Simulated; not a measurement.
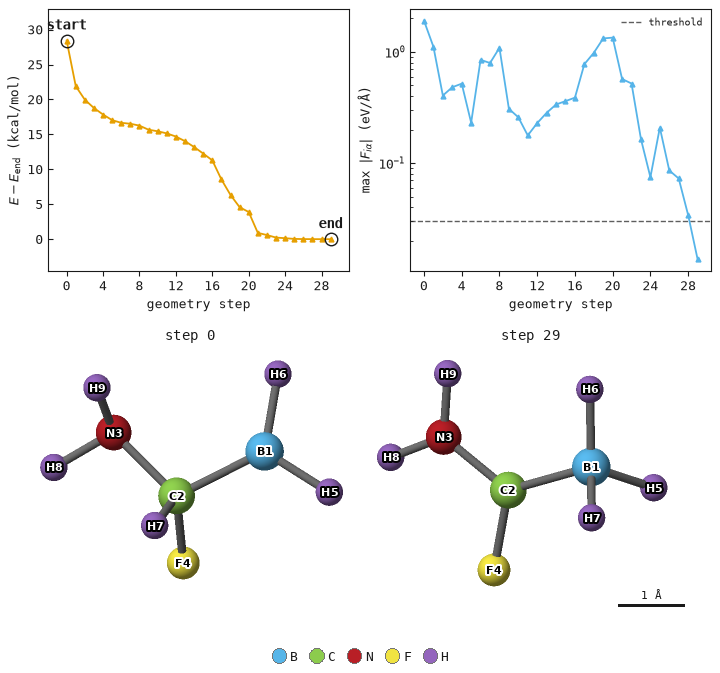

First and last geometry of a relaxation of CH5BFN (coarse preliminary run), with the history of the run. Style: ball-and-stick. Shown at a tilt.

The start comes from a force field.

All numbers below come from an electronic-structure code, RKS PBE-D4/def2-SVP. (force threshold 0.03 eV/Å; at most 200 steps)

Question: Read the history and describe the run.

Answer: It converged. The energy falls by 28.4 kcal/mol in 29 geometry steps. Largest force component: 1.9 eV/Å at the start, 0.014 eV/Å at the end. The atom that moves furthest after the best rigid fit is H7 (1.59 Å). Largest moves by element: H 1.59 Å, F 0.50 Å, B 0.50 Å, C 0.27 Å, N 0.18 Å. Among the contacts that change: C2–H7 1.142 → 2.228 Å, B1–H7 2.179 → 1.238 Å, C2–N3 1.450 → 1.325 Å, N3–H9 1.110 → 1.021 Å. New bonds form: B1–H7 (2.18 → 1.24 Å). Bonds break: C2–H7 (1.14 → 2.23 Å). Bond angles that change, for instance: H8–N3–H9 102.0° → 119.9°, B1–C2–N3 109.6° → 127.0°, C2–N3–H8 106.1° → 122.4°. The run took 43 s on 2 threads of Arm Neoverse V1, with other jobs on the host.

```json
{"step": "0", "E − E(0), kcal/mol": "0.00", "largest force component, eV/Å": "1.9058"}
{"step": "1", "E − E(0), kcal/mol": "-6.53", "largest force component, eV/Å": "1.1116"}
{"step": "2", "E − E(0), kcal/mol": "-8.48", "largest force component, eV/Å": "0.4050"}
{"step": "3", "E − E(0), kcal/mol": "-9.66", "largest force component, eV/Å": "0.4807"}
{"step": "4", "E − E(0), kcal/mol": "-10.59", "largest force component, eV/Å": "0.5175"}
{"step": "5", "E − E(0), kcal/mol": "-11.40", "largest force component, eV/Å": "0.2310"}
{"step": "6", "E − E(0), kcal/mol": "-11.78", "largest force component, eV/Å": "0.8479"}
{"step": "7", "E − E(0), kcal/mol": "-11.91", "largest force component, eV/Å": "0.7935"}
{"step": "8", "E − E(0), kcal/mol": "-12.18", "largest force component, eV/Å": "1.0860"}
{"step": "9", "E − E(0), kcal/mol": "-12.77", "largest force component, eV/Å": "0.3078"}
{"step": "10", "E − E(0), kcal/mol": "-12.99", "largest force component, eV/Å": "0.2581"}
{"step": "11", "E − E(0), kcal/mol": "-13.29", "largest force component, eV/Å": "0.1774"}
{"step": "12", "E − E(0), kcal/mol": "-13.74", "largest force component, eV/Å": "0.2288"}
{"step": "13", "E − E(0), kcal/mol": "-14.40", "largest force component, eV/Å": "0.2831"}
{"step": "14", "E − E(0), kcal/mol": "-15.24", "largest force component, eV/Å": "0.3363"}
{"step": "15", "E − E(0), kcal/mol": "-16.17", "largest force component, eV/Å": "0.3606"}
{"step": "16", "E − E(0), kcal/mol": "-17.15", "largest force component, eV/Å": "0.3874"}
{"step": "17", "E − E(0), kcal/mol": "-19.88", "largest force component, eV/Å": "0.7745"}
{"step": "18", "E − E(0), kcal/mol": "-22.10", "largest force component, eV/Å": "0.9797"}
{"step": "19", "E − E(0), kcal/mol": "-23.85", "largest force component, eV/Å": "1.3203"}
{"step": "20", "E − E(0), kcal/mol": "-24.54", "largest force component, eV/Å": "1.3414"}
{"step": "21", "E − E(0), kcal/mol": "-27.53", "largest force component, eV/Å": "0.5698"}
{"step": "22", "E − E(0), kcal/mol": "-27.84", "largest force component, eV/Å": "0.5193"}
{"step": "23", "E − E(0), kcal/mol": "-28.20", "largest force component, eV/Å": "0.1641"}
{"step": "24", "E − E(0), kcal/mol": "-28.29", "largest force component, eV/Å": "0.0747"}
{"step": "25", "E − E(0), kcal/mol": "-28.39", "largest force component, eV/Å": "0.2085"}
{"step": "26", "E − E(0), kcal/mol": "-28.42", "largest force component, eV/Å": "0.0859"}
{"step": "27", "E − E(0), kcal/mol": "-28.42", "largest force component, eV/Å": "0.0728"}
{"step": "28", "E − E(0), kcal/mol": "-28.43", "largest force component, eV/Å": "0.0342"}
{"step": "29", "E − E(0), kcal/mol": "-28.43", "largest force component, eV/Å": "0.0137"}
```
